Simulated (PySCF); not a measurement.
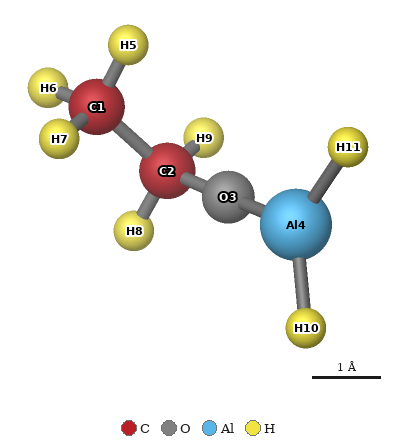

Fig. 1: The structure (ball-and-stick view, seen at a tilt; atoms are numbered from 1 in the order of the input). Sticks mark near contacts. Bond lengths as drawn: Al–H 1.59 Å, Al–O 1.68 Å, C–C 1.52 Å, C–H 1.10 to 1.11 Å and C–O 1.38 Å.

# C₂H₇AlO: one change and its effect

System: C₂H₇AlO, SMILES CC[O][AlH2].
Method of the first run: GIAO PBE0/STO-3G NMR shielding, non-relativistic, gas phase (PySCF 2.14.0).

The geometry comes from this level: PBE0-D3(BJ)/def2-SVP. Text and figures count atoms from 1; the logs count them from 0 in places.

### Input, the first run
```
{"job": {"kind": "nmr", "xc": "PBE0", "basis": "STO-3G", "pop": true}, "charge": 0, "multiplicity": 1}
C     -1.584919     0.205505     0.042633
C     -0.509530    -0.520932    -0.741690
O      0.760106    -0.158751    -0.337385
Al     2.234118     0.350874     0.274191
H     -1.503198     1.294120    -0.099273
H     -2.588150    -0.111525    -0.281725
H     -1.489133    -0.008142     1.118686
H     -0.643952    -1.614179    -0.629035
H     -0.630456    -0.302893    -1.819821
H      3.223258    -0.741494     0.858092
H      2.589136     1.895280     0.230533
```

The first line tells a small driver script what to run in PySCF; the rest is the geometry in Å.

Command:
```bash
OMP_NUM_THREADS=1 python <driver script> task.json out
```

Hardware: 1 CPU thread, shared host.

### Output (the first run)
```
coarse grid: 9224 points
cycle   1  E = -392.7865285357  dE =  9.358e-02  |g| = 5.924e-01  |ddm| = 3.789e+00
cycle   2  E = -392.4832030440  dE =  3.033e-01  |g| = 1.244e+00  |ddm| = 2.256e+00
cycle   3  E = -392.9129189159  dE = -4.297e-01  |g| = 6.057e-02  |ddm| = 1.499e+00
cycle   4  E = -392.9138708377  dE = -9.519e-04  |g| = 3.107e-02  |ddm| = 1.271e-01
cycle   5  E = -392.9141768975  dE = -3.061e-04  |g| = 1.548e-03  |ddm| = 4.217e-02
cycle   6  E = -392.9141779743  dE = -1.077e-06  |g| = 4.231e-04  |ddm| = 3.586e-03
final grid: 83120 points
cycle   7  E = -392.8839033289  dE = -3.655e-06  |g| = 4.829e-03  |ddm| = 1.348e-02
cycle   8  E = -392.8839024429  dE =  8.859e-07  |g| = 5.081e-03  |ddm| = 1.261e-02
cycle   9  E = -392.8839102304  dE = -7.787e-06  |g| = 4.695e-04  |ddm| = 6.916e-03
cycle  10  E = -392.8839103086  dE = -7.825e-08  |g| = 1.320e-05  |ddm| = 7.132e-04
cycle  11  E = -392.8839103087  dE = -6.901e-11  |g| = 5.151e-06  |ddm| = 3.341e-05
converged SCF energy = -392.8839103087

GIAO shielding tensors (ppm)
atom      isotropic    diamagn.    paramagn.     s11        s22        s33       span
  0 C      214.947     245.161     -30.214    208.110    209.057    227.675     19.565
  1 C      182.164     244.897     -62.733    157.019    169.623    219.850     62.832
  2 O      354.970     388.570     -33.599    178.853    347.152    538.906    360.052
  3 Al     437.571     782.277    -344.706    388.957    458.428    465.330     76.373
  4 H       31.718      30.869       0.849     27.229     29.301     38.624     11.395
  5 H       31.784      29.495       2.289     27.034     28.537     39.781     12.747
  6 H       31.987      31.129       0.857     27.218     29.470     39.271     12.053
  7 H       30.441      30.568      -0.127     25.856     28.626     36.841     10.985
  8 H       30.501      30.173       0.327     25.531     28.498     37.473     11.942
  9 H       30.006      31.089      -1.083     27.281     27.902     34.835      7.554
 10 H       30.028      31.408      -1.379     27.291     28.101     34.693      7.402
```

The second run used a changed input.

### The two runs side by side

| quantity | the first run | the second run |
| --- | --- | --- |
| outcome | converged | converged |
| total energy (hartree) | −392.883910 | −397.719257 |
| HOMO (eV) | −3.04 | −7.25 |
| LUMO (eV) | 5.18 | −0.88 |
| dipole moment (D) | 0.47 | 0.95 |
| shielding of C1 (ppm) | 214.9 | 175.8 |
| shielding of C2 (ppm) | 182.2 | 139.4 |
| shielding of O3 (ppm) | 355.0 | 215.4 |
| shielding of Al4 (ppm) | 437.6 | 461.4 |
| shielding of H8 (ppm) | 30.4 | 28.0 |
| shielding of H10 (ppm) | 30.0 | 26.9 |
| shielding of H11 (ppm) | 30.0 | 26.9 |
| SCF iterations | 11 | 12 |
| basis functions | 31 | 54 |
| wall time (shared host) | 2.1 s | 3.8 s |

What was changed in the input?

The change (lines with − go, lines with + come):
```diff
-"basis": "STO-3G"
+"basis": "6-31G"
```

The total energy of the second run is 3034.2 kcal/mol lower, which measures the change of settings and not a stability. The HOMO goes from −3.04 to −7.25 eV. The LUMO goes from 5.18 to −0.88 eV. The dipole moment goes from 0.47 to 0.95 D. Of all shieldings, the largest change is that of O3, by −139.6 ppm. The SCF takes 12 iterations against 11. The basis functions go from 31 to 54.

### Output (the second run)
```
coarse grid: 9224 points
cycle   1  E = -397.6511627523  dE =  2.197e-01  |g| = 7.199e-01  |ddm| = 2.741e+00
cycle   2  E = -397.2644822638  dE =  3.867e-01  |g| = 1.505e+00  |ddm| = 1.808e+00
cycle   3  E = -397.7562622374  dE = -4.918e-01  |g| = 1.096e-01  |ddm| = 1.374e+00
cycle   4  E = -397.7586605012  dE = -2.398e-03  |g| = 5.733e-02  |ddm| = 1.605e-01
cycle   5  E = -397.7594957655  dE = -8.353e-04  |g| = 4.088e-03  |ddm| = 4.886e-02
cycle   6  E = -397.7595017175  dE = -5.952e-06  |g| = 1.145e-03  |ddm| = 6.933e-03
final grid: 83120 points
cycle   7  E = -397.7192400908  dE = -2.530e-06  |g| = 8.666e-03  |ddm| = 1.390e-02
cycle   8  E = -397.7192255087  dE =  1.458e-05  |g| = 1.236e-02  |ddm| = 1.525e-02
cycle   9  E = -397.7192559942  dE = -3.049e-05  |g| = 1.536e-03  |ddm| = 9.454e-03
cycle  10  E = -397.7192565631  dE = -5.689e-07  |g| = 5.802e-05  |ddm| = 1.481e-03
cycle  11  E = -397.7192565642  dE = -1.070e-09  |g| = 1.674e-05  |ddm| = 1.196e-04
cycle  12  E = -397.7192565642  dE = -8.299e-11  |g| = 5.878e-06  |ddm| = 2.758e-05
converged SCF energy = -397.7192565642

GIAO shielding tensors (ppm)
atom      isotropic    diamagn.    paramagn.     s11        s22        s33       span
  0 C      175.765     247.044     -71.280    154.953    174.552    197.788     42.835
  1 C      139.442     234.773     -95.331    110.208    127.003    181.114     70.905
  2 O      215.350     405.831    -190.481    130.275    147.721    368.056    237.781
  3 Al     461.372     794.236    -332.865    407.075    452.114    524.926    117.852
  4 H       30.909      29.336       1.574     27.763     29.265     35.700      7.937
  5 H       31.476      29.322       2.154     27.774     28.795     37.859     10.085
  6 H       31.205      29.404       1.801     28.060     29.576     35.979      7.919
  7 H       28.006      28.068      -0.062     22.867     28.078     33.072     10.205
  8 H       28.129      28.087       0.043     23.018     28.034     33.336     10.318
  9 H       26.887      28.570      -1.683     23.830     24.373     32.458      8.628
 10 H       26.861      28.619      -1.757     23.721     24.598     32.266      8.545
```

Hardware used for the timed runs behind this: one thread of Arm Neoverse V1. The machines were shared with other jobs.
